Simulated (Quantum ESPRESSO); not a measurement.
# Band gap under strain: 1T-ZnF₂ monolayer

Runs of 1T-ZnF₂ monolayer, by PBE in Quantum ESPRESSO; each point is a run of its own.

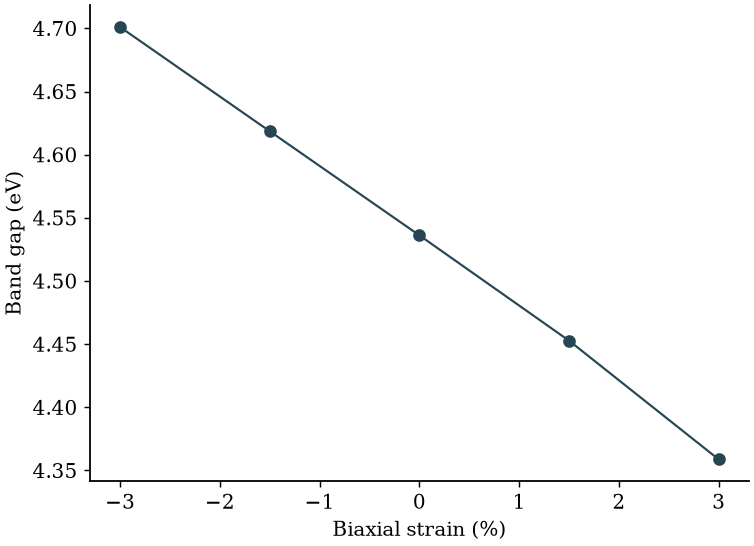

The gap is 4.54 eV in the starting cell, from which the strain counts, 4.70 eV at −3 % and 4.36 eV at +3 %. The gaps are taken between the mesh's k-points, so a finer mesh can make them a little smaller.

Unless a measurement is named, the values are calculated.

Measured cost: 5.5 min on 2 MPI ranks of Arm Neoverse V2, shared host (Quantum ESPRESSO, whole script of 5 runs, PBE, ZnF2, k-mesh 18×18×1, cutoff 45 Ry).

[This study's Quantum ESPRESSO runs used version 7.5.]
